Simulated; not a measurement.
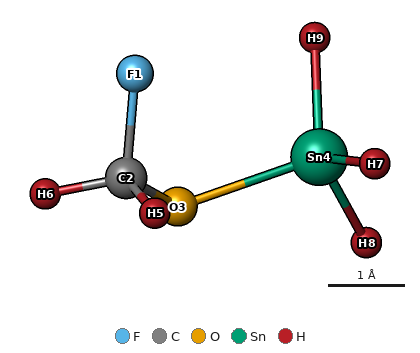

Figure 1. The structure as given in the input (ball-and-stick view, seen at a tilt; atoms are numbered from 1 in the order of the input). Sticks mark near contacts. Bond lengths as drawn: C–F 1.40 Å, C–H 1.10 Å, C–O 1.35 Å, H–Sn 1.70 Å and O–Sn 1.99 Å.

**Run report: CH5FOSn, geometry relaxation**

- system: CH5FOSn
- method: B3LYP/def2-SVP, RKS, core potentials def2-SVP

The geometry comes from this level: PBE0-D4/def2-TZVP. Figures and captions count atoms from 1; the log counts them from 0 in places.

### Input
```yaml
crystal:
  periodic: [false, false, false]
  atoms:
    - symbol: F
      position_ang: [-0.596800, 1.754200, 0.031500]
    - symbol: C
      position_ang: [-1.291500, 0.566100, 0.277800]
    - symbol: O
      position_ang: [-0.736000, -0.463400, -0.405000]
    - symbol: Sn
      position_ang: [1.239300, -0.701500, -0.319700]
    - symbol: H
      position_ang: [-1.258800, 0.434000, 1.369300]
    - symbol: H
      position_ang: [-2.319100, 0.724600, -0.066100]
    - symbol: H
      position_ang: [1.690100, -0.390300, 1.294800]
    - symbol: H
      position_ang: [1.407800, -2.333100, -0.765300]
    - symbol: H
      position_ang: [1.953500, 0.363100, -1.434400]
basis:
  gaussian:
    orbitals: def2-SVP
hamiltonian:
  xc: {name: B3LYP}
relax: {}
```

Run as:
```bash
dft run input.yaml --threads 1 --pin off --max-ram 3480MiB --events-out events.jsonl --progress --plain --runs-dir runs
```

### What the program printed
```
The last accepted step is kept in runs//last_step.txt (removed where the run ends without a failure and the disk answers)
Functional definition: B3LYP
  name "B3LYP"
  parameter a0 = 0.2
  parameter ax = 0.72
  parameter ac = 0.81
  exchange = (1 - a0 - ax)*slater_x + ax*b88_x + a0*exact_x
  correlation = (1 - ac)*vwn_rpa_c + ac*lyp_c
1086 factors; integrals over basis functions are off by at most 3.5e-4 eV
mean field evaluation 1: about -11706.3542 eV, gradient 4.8e1 eV
mean field evaluation 2: about -11694.0554 eV, gradient 9.2e1 eV
mean field evaluation 4: about -11710.5381 eV, gradient 5.7e0 eV
mean field evaluation 8: about -11710.6142 eV, gradient 4.2e-2 eV
mean field -11710.61422646 eV, -430.3571350831 hartree, gradient 1.1e-5 eV, S^2 0.000000; 0 other end points of the search recorded, 0 dependent functions left out
the calculation of the forces begins
reference -11710.61448066 eV, -430.3571444248 hartree; 25, 25 occupied and 68, 68 virtual orbitals, 1086 factors
relax step   1: F+E_penalty+E_count = -11710.61422646 eV  Δ(F+E_penalty+E_count) = +0.000e0 eV  max|allowed force component| = 6.041e-1 eV/Å  Δτ_max = 0.0000 Å  (25 SCF iters, accepted)
these checks for a lower state are left out or cut short: starts, cluster_reference, orbital_swaps, neighbouring_geometries, increment
1086 factors; integrals over basis functions are off by at most 3.7e-4 eV
mean field evaluation 16: about -11710.5982 eV, gradient 3.0e0 eV
mean field -11710.63783685 eV, -430.3580027488 hartree, gradient 2.3e-5 eV, S^2 0.000000; 0 other end points of the search recorded, 0 dependent functions left out
the calculation of the forces begins
reference -11710.63809320 eV, -430.3580121697 hartree; 25, 25 occupied and 68, 68 virtual orbitals, 1086 factors
relax step   2: F+E_penalty+E_count = -11710.63783685 eV  Δ(F+E_penalty+E_count) = -2.361e-2 eV  max|allowed force component| = 1.832e-1 eV/Å  Δτ_max = 0.0568 Å  (29 SCF iters, accepted)
these checks for a lower state are left out or cut short: starts, cluster_reference, orbital_swaps, neighbouring_geometries, increment
1086 factors; integrals over basis functions are off by at most 3.7e-4 eV
mean field -11710.64077103 eV, -430.3581105779 hartree, gradient 2.4e-5 eV, S^2 0.000000; 0 other end points of the search recorded, 0 dependent functions left out
the calculation of the forces begins
reference -11710.64102714 eV, -430.3581199897 hartree; 25, 25 occupied and 68, 68 virtual orbitals, 1086 factors
relax step   3: F+E_penalty+E_count = -11710.64077103 eV  Δ(F+E_penalty+E_count) = -2.934e-3 eV  max|allowed force component| = 3.614e-2 eV/Å  Δτ_max = 0.0226 Å  (30 SCF iters, accepted)
these checks for a lower state are left out or cut short: starts, cluster_reference, orbital_swaps, neighbouring_geometries, increment
1086 factors; integrals over basis functions are off by at most 3.7e-4 eV
mean field evaluation 32: about -11710.6413 eV, gradient 1.4e-1 eV
mean field -11710.64139653 eV, -430.3581335647 hartree, gradient 2.3e-5 eV, S^2 0.000000; 0 other end points of the search recorded, 0 dependent functions left out
the calculation of the forces begins
reference -11710.64165260 eV, -430.3581429749 hartree; 25, 25 occupied and 68, 68 virtual orbitals, 1086 factors
relax step   4: F+E_penalty+E_count = -11710.64139653 eV  Δ(F+E_penalty+E_count) = -6.255e-4 eV  max|allowed force component| = 1.945e-2 eV/Å  Δτ_max = 0.0160 Å  (30 SCF iters, accepted)
these checks for a lower state are left out or cut short: starts, cluster_reference, orbital_swaps, neighbouring_geometries, increment
1086 factors; integrals over basis functions are off by at most 3.7e-4 eV
mean field -11710.64223091 eV, -430.3581642275 hartree, gradient 2.4e-5 eV, S^2 0.000000; 0 other end points of the search recorded, 0 dependent functions left out
the calculation of the forces begins
reference -11710.64248686 eV, -430.3581736335 hartree; 25, 25 occupied and 68, 68 virtual orbitals, 1086 factors
relax step   5: F+E_penalty+E_count = -11710.64223091 eV  Δ(F+E_penalty+E_count) = -8.344e-4 eV  max|allowed force component| = 8.082e-2 eV/Å  Δτ_max = 0.0412 Å  (28 SCF iters, accepted)
these checks for a lower state are left out or cut short: starts, cluster_reference, orbital_swaps, neighbouring_geometries, increment
1086 factors; integrals over basis functions are off by at most 3.6e-4 eV
mean field -11710.64150578 eV, -430.3581375793 hartree, gradient 2.3e-5 eV, S^2 0.000000; 0 other end points of the search recorded, 0 dependent functions left out
the calculation of the forces begins
reference -11710.64176142 eV, -430.3581469740 hartree; 25, 25 occupied and 68, 68 virtual orbitals, 1086 factors
relax step   6: F+E_penalty+E_count = -11710.64150578 eV  Δ(F+E_penalty+E_count) = +7.251e-4 eV  max|allowed force component| = 2.143e-1 eV/Å  Δτ_max = 0.0399 Å  (29 SCF iters, rejected (line search))
these checks for a lower state are left out or cut short: starts, cluster_reference, orbital_swaps, neighbouring_geometries, increment
1086 factors; integrals over basis functions are off by at most 3.7e-4 eV
mean field -11710.64258598 eV, -430.3581772761 hartree, gradient 2.4e-5 eV, S^2 0.000000; 0 other end points of the search recorded, 0 dependent functions left out
the calculation of the forces begins
reference -11710.64284188 eV, -430.3581866802 hartree; 25, 25 occupied and 68, 68 virtual orbitals, 1086 factors
relax step   7: F+E_penalty+E_count = -11710.64258598 eV  Δ(F+E_penalty+E_count) = -3.551e-4 eV  max|allowed force component| = 1.313e-2 eV/Å  Δτ_max = 0.0200 Å  (29 SCF iters, accepted)
these checks for a lower state are left out or cut short: starts, cluster_reference, orbital_swaps, neighbouring_geometries, increment
1086 factors; integrals over basis functions are off by at most 3.7e-4 eV
mean field evaluation 64: about -11710.6427 eV, gradient 2.4e-5 eV
mean field -11710.64267733 eV, -430.3581806331 hartree, gradient 2.4e-5 eV, S^2 0.000000; 0 other end points of the search recorded, 0 dependent functions left out
the calculation of the forces begins
reference -11710.64293313 eV, -430.3581900336 hartree; 25, 25 occupied and 68, 68 virtual orbitals, 1086 factors
relax step   8: F+E_penalty+E_count = -11710.64267733 eV  Δ(F+E_penalty+E_count) = -9.135e-5 eV  max|allowed force component| = 1.041e-2 eV/Å  Δτ_max = 0.0203 Å  (29 SCF iters, accepted)
these checks for a lower state are left out or cut short: starts, cluster_reference, orbital_swaps, neighbouring_geometries, increment
1086 factors; integrals over basis functions are off by at most 3.7e-4 eV
mean field -11710.64253035 eV, -430.3581752316 hartree, gradient 2.4e-5 eV, S^2 0.000000; 0 other end points of the search recorded, 0 dependent functions left out
the calculation of the forces begins
reference -11710.64278591 eV, -430.3581846233 hartree; 25, 25 occupied and 68, 68 virtual orbitals, 1086 factors
relax step   9: F+E_penalty+E_count = -11710.64253035 eV  Δ(F+E_penalty+E_count) = +1.470e-4 eV  max|allowed force component| = 3.053e-2 eV/Å  Δτ_max = 0.0178 Å  (29 SCF iters, rejected (line search))
these checks for a lower state are left out or cut short: starts, cluster_reference, orbital_swaps, neighbouring_geometries, increment
1086 factors; integrals over basis functions are off by at most 3.7e-4 eV
mean field -11710.64269383 eV, -430.3581812397 hartree, gradient 9.2e-6 eV, S^2 0.000000; 0 other end points of the search recorded, 0 dependent functions left out
the calculation of the forces begins
reference -11710.64294960 eV, -430.3581906390 hartree; 25, 25 occupied and 68, 68 virtual orbitals, 1086 factors
relax step  10: F+E_penalty+E_count = -11710.64269383 eV  Δ(F+E_penalty+E_count) = -1.651e-5 eV  max|allowed force component| = 1.944e-3 eV/Å  Δτ_max = 0.0024 Å  (24 SCF iters, accepted)
```

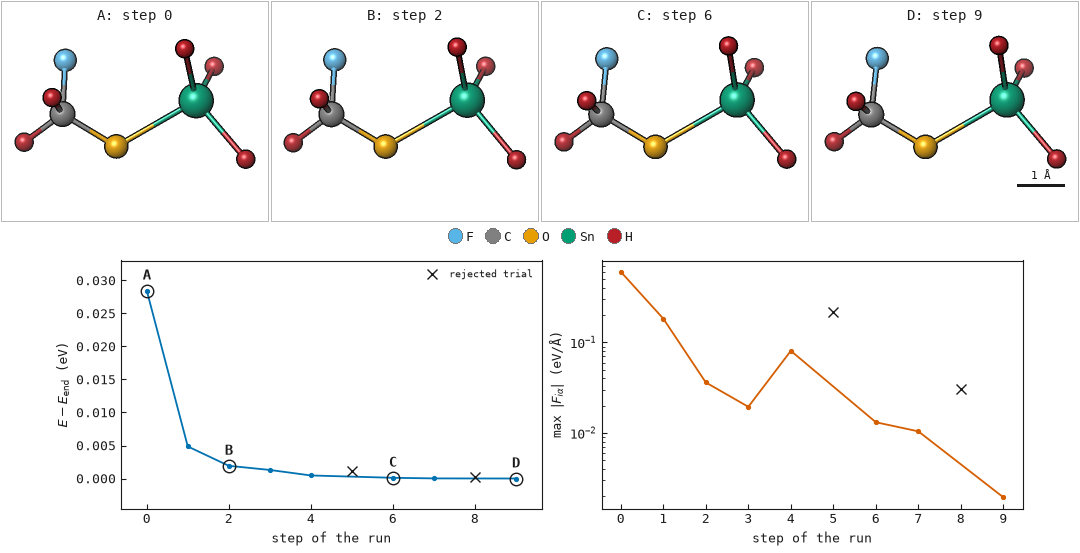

Figure 2. Frames of the relaxation (ball-and-stick view, seen at a tilt) above the curves, on which the letters mark them (the first geometry is step 0 here and step 1 in the log).

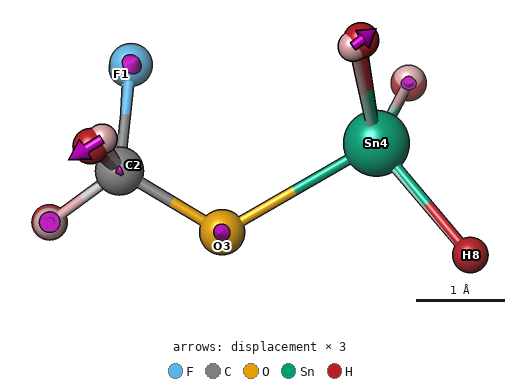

Figure 3. Start (faint) and end (solid) with the displacements as pink arrows, magnified 3 times (ball-and-stick view, seen at a tilt). The two geometries are laid on each other by the best rigid fit. After 9 geometry steps the energy has fallen by 0.028 eV. Largest force component: 0.6 eV/Å at the start, 0.0019 eV/Å at the end. The line search rejected the trial steps at points 5, 8 (counted from 0) and went back. H5 moves most after the best rigid fit: 0.16 Å. By element the largest moves are H 0.16 Å, F 0.11 Å, O 0.07 Å, C 0.03 Å, Sn 0.03 Å. Among the contacts that change: O3–Sn4 1.991 → 2.030 Å, Sn4–H7 1.705 → 1.718 Å, Sn4–H8 1.700 → 1.713 Å, C2–H5 1.100 → 1.111 Å. (Atoms are counted from 1 in the order of the input.)

```
1086 factors; integrals over basis functions are off by at most 3.7e-4 eV
mean field -11710.64269383 eV, -430.3581812397 hartree, gradient 9.2e-6 eV, S^2 0.000000; 1 other end points of the search recorded, 0 dependent functions left out
the calculation of the forces begins
reference -11710.64294960 eV, -430.3581906390 hartree; 25, 25 occupied and 68, 68 virtual orbitals, 1086 factors
Total energy: -11710.64294960 eV, -430.3581906390 hartree
Atom 0 at    -0.536950     1.717808     0.112433 Å, force    -0.000629    -0.001334     0.000492 eV/Å
Atom 1 at    -1.319895     0.569152     0.284391 Å, force    -0.000215     0.001944     0.000782 eV/Å
Atom 2 at    -0.755685    -0.495753    -0.343627 Å, force     0.000429    -0.000833    -0.000434 eV/Å
Atom 3 at     1.264037    -0.697523    -0.322359 Å, force    -0.000054    -0.000315     0.000145 eV/Å
Atom 4 at    -1.413647     0.434710     1.383223 Å, force     0.000166    -0.000054    -0.000501 eV/Å
Atom 5 at    -2.312513     0.782574    -0.155843 Å, force     0.000136     0.000189    -0.000218 eV/Å
Atom 6 at     1.804190    -0.374253     1.276538 Å, force     0.000059     0.000229    -0.000200 eV/Å
Atom 7 at     1.426430    -2.344874    -0.762073 Å, force     0.000036     0.000090     0.000103 eV/Å
Atom 8 at     1.932533     0.361858    -1.489781 Å, force     0.000073     0.000083    -0.000169 eV/Å
Dipole moment:     0.222814    -0.171340     0.112070 e Å
```

### Trajectory as extended XYZ (Å, eV, eV/Å), 10 frames, from step=1 to step=10
```
9
Properties=species:S:1:pos:R:3:forces:R:3 step=1 energy=-11710.61423
F    -0.5968    1.7542    0.0315    0.0744   0.0873  -0.0048
C    -1.2915    0.5661    0.2778    0.1643   0.1767  -0.1820
O    -0.7360   -0.4634   -0.4050   -0.6041  -0.1008  -0.0937
Sn    1.2393   -0.7015   -0.3197    0.5804  -0.0809  -0.0356
H    -1.2588    0.4340    1.3693   -0.0687  -0.0565   0.3562
H    -2.3191    0.7246   -0.0661   -0.3640   0.0162  -0.0565
H     1.6901   -0.3903    1.2948    0.0751   0.0274   0.1867
H     1.4078   -2.3331   -0.7653    0.0341  -0.1754  -0.0452
H     1.9535    0.3631   -1.4344    0.1085   0.1059  -0.1252
9
Properties=species:S:1:pos:R:3:forces:R:3 step=2 energy=-11710.63784
F    -0.6131    1.7648    0.0487   -0.0011  -0.0015   0.0035
C    -1.3188    0.5790    0.2831    0.1832   0.0593  -0.0309
O    -0.7539   -0.4578   -0.3887   -0.0225  -0.0762  -0.0569
Sn    1.2580   -0.7074   -0.3293    0.1242   0.0059   0.0496
H    -1.3120    0.4460    1.3831   -0.0365  -0.0138   0.0980
H    -2.3493    0.7380   -0.0755   -0.1101  -0.0027  -0.0420
H     1.7419   -0.4010    1.2997   -0.0219  -0.0132  -0.0957
H     1.4347   -2.3585   -0.7753   -0.0472   0.0856   0.0188
H     2.0010    0.3506   -1.4629   -0.0682  -0.0433   0.0556
9
Properties=species:S:1:pos:R:3:forces:R:3 step=3 energy=-11710.64077
F    -0.6000    1.7579    0.0528    0.0004  -0.0171   0.0109
C    -1.3131    0.5753    0.2803    0.0361   0.0140  -0.0184
O    -0.7493   -0.4652   -0.3880   -0.0077  -0.0052   0.0142
Sn    1.2650   -0.7047   -0.3227    0.0035   0.0033  -0.0092
H    -1.3205    0.4407    1.3830   -0.0139   0.0018   0.0106
H    -2.3429    0.7384   -0.0881   -0.0172   0.0027  -0.0080
H     1.7539   -0.3948    1.2976   -0.0005  -0.0069  -0.0244
H     1.4132   -2.3523   -0.7719    0.0090   0.0252   0.0080
H     1.9823    0.3584   -1.4601   -0.0098  -0.0179   0.0164
9
Properties=species:S:1:pos:R:3:forces:R:3 step=4 energy=-11710.64140
F    -0.5899    1.7522    0.0622    0.0016  -0.0150   0.0065
C    -1.3141    0.5749    0.2811   -0.0110   0.0015  -0.0012
O    -0.7509   -0.4698   -0.3812    0.0066   0.0011   0.0167
Sn    1.2649   -0.7039   -0.3231   -0.0195   0.0090  -0.0060
H    -1.3364    0.4404    1.3845   -0.0030   0.0017  -0.0177
H    -2.3397    0.7451   -0.0988    0.0135   0.0053   0.0010
H     1.7617   -0.3925    1.2917    0.0063   0.0003   0.0084
H     1.4174   -2.3492   -0.7701    0.0055  -0.0089  -0.0014
H     1.9755    0.3566   -1.4635   -0.0001   0.0050  -0.0062
9
Properties=species:S:1:pos:R:3:forces:R:3 step=5 energy=-11710.64223
F    -0.5597    1.7327    0.0825   -0.0107  -0.0116   0.0101
C    -1.3169    0.5718    0.2830    0.0153  -0.0072  -0.0808
O    -0.7550   -0.4859   -0.3620   -0.0301   0.0322   0.0241
Sn    1.2634   -0.7007   -0.3228   -0.0113  -0.0081  -0.0056
H    -1.3718    0.4388    1.3831   -0.0041  -0.0041   0.0481
H    -2.3282    0.7668   -0.1244    0.0350  -0.0141  -0.0001
H     1.7787   -0.3848    1.2853    0.0064   0.0018   0.0073
H     1.4263   -2.3474   -0.7671   -0.0017   0.0098   0.0015
H     1.9517    0.3623   -1.4747    0.0013   0.0014  -0.0046
9
Properties=species:S:1:pos:R:3:forces:R:3 step=6 energy=-11710.64151 accepted=F
F    -0.5447    1.7237    0.1135    0.0758   0.0144  -0.0548
C    -1.3160    0.5697    0.2832   -0.2143   0.0703   0.1485
O    -0.7544   -0.4947   -0.3381    0.1422  -0.0945  -0.1082
Sn    1.2652   -0.6982   -0.3237    0.0028  -0.0055   0.0129
H    -1.4117    0.4390    1.3829    0.0012  -0.0075  -0.0019
H    -2.3104    0.7745   -0.1574   -0.0115   0.0246   0.0053
H     1.8018   -0.3766    1.2768    0.0076  -0.0006  -0.0047
H     1.4223   -2.3457   -0.7648    0.0039   0.0024  -0.0011
H     1.9364    0.3620   -1.4895   -0.0076  -0.0036   0.0039
9
Properties=species:S:1:pos:R:3:forces:R:3 step=7 energy=-11710.64259
F    -0.5500    1.7264    0.0960   -0.0004  -0.0063   0.0048
C    -1.3182    0.5706    0.2837    0.0021   0.0016  -0.0131
O    -0.7550   -0.4902   -0.3528   -0.0058   0.0058   0.0050
Sn    1.2638   -0.6993   -0.3228   -0.0024  -0.0008   0.0005
H    -1.3917    0.4375    1.3841    0.0004  -0.0002   0.0038
H    -2.3204    0.7730   -0.1397    0.0035  -0.0028  -0.0012
H     1.7909   -0.3804    1.2812    0.0035   0.0008   0.0024
H     1.4255   -2.3461   -0.7652   -0.0001   0.0020  -0.0003
H     1.9435    0.3622   -1.4816   -0.0008  -0.0001  -0.0018
9
Properties=species:S:1:pos:R:3:forces:R:3 step=8 energy=-11710.64268
F    -0.5383    1.7189    0.1108   -0.0013  -0.0044   0.0002
C    -1.3198    0.5694    0.2840   -0.0104   0.0062   0.0083
O    -0.7560   -0.4950   -0.3449    0.0060  -0.0033   0.0006
Sn    1.2637   -0.6978   -0.3212    0.0031   0.0010  -0.0071
H    -1.4116    0.4349    1.3832    0.0002   0.0014  -0.0067
H    -2.3136    0.7818   -0.1545    0.0062  -0.0001   0.0020
H     1.8046   -0.3750    1.2776   -0.0034  -0.0003  -0.0009
H     1.4267   -2.3445   -0.7631   -0.0011  -0.0025   0.0027
H     1.9327    0.3611   -1.4888    0.0009   0.0020   0.0009
9
Properties=species:S:1:pos:R:3:forces:R:3 step=9 energy=-11710.64253 accepted=F
F    -0.5279    1.7120    0.1234   -0.0071  -0.0040  -0.0012
C    -1.3201    0.5677    0.2852   -0.0069   0.0046   0.0155
O    -0.7556   -0.4993   -0.3386    0.0045  -0.0039  -0.0107
Sn    1.2649   -0.6960   -0.3264   -0.0128   0.0032   0.0305
H    -1.4260    0.4318    1.3834    0.0031   0.0023  -0.0206
H    -2.3070    0.7882   -0.1651    0.0088   0.0023   0.0067
H     1.8074   -0.3699    1.2712    0.0066   0.0024  -0.0019
H     1.4253   -2.3463   -0.7550    0.0050   0.0029  -0.0141
H     1.9276    0.3655   -1.4952   -0.0012  -0.0099  -0.0042
9
Properties=species:S:1:pos:R:3:forces:R:3 step=10 energy=-11710.64269
F    -0.5370    1.7178    0.1124   -0.0006  -0.0013   0.0005
C    -1.3199    0.5692    0.2844   -0.0002   0.0019   0.0008
O    -0.7557   -0.4958   -0.3436    0.0004  -0.0008  -0.0004
Sn    1.2640   -0.6975   -0.3224   -0.0001  -0.0003   0.0001
H    -1.4136    0.4347    1.3832    0.0002  -0.0001  -0.0005
H    -2.3125    0.7826   -0.1558    0.0001   0.0002  -0.0002
H     1.8042   -0.3743    1.2765    0.0001   0.0002  -0.0002
H     1.4264   -2.3449   -0.7621    0.0000   0.0001   0.0001
H     1.9325    0.3619   -1.4898    0.0001   0.0001  -0.0002
```

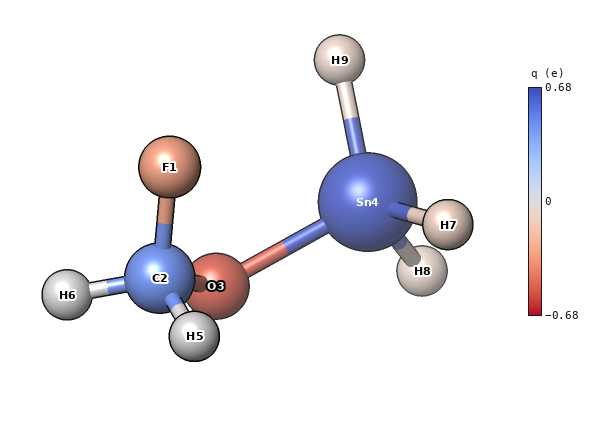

Figure 4. Mulliken charges, as the colour of each atom (ball-and-stick view, seen at a tilt; atoms are numbered from 1 in the order of the input). By element: F −0.29, C +0.44, O −0.53, Sn +0.65 and H −0.10 to +0.01 e.

### Results in brief

```json
{"quantity": "outcome", "value": "converged"}
{"quantity": "total energy", "value": "−430.358191 hartree"}
{"quantity": "basis functions", "value": "93"}
{"quantity": "largest force", "value": "0.002 eV/Å"}
{"quantity": "SCF solution under orbital rotations", "value": "stable"}
{"quantity": "dipole moment", "value": "1.45 D"}
{"quantity": "hardware", "value": "1 thread of Arm Neoverse V2, 24 GiB of memory available, shared host"}
{"quantity": "wall time", "value": "51 s"}
{"quantity": "peak memory", "value": "0.2 GiB"}
```
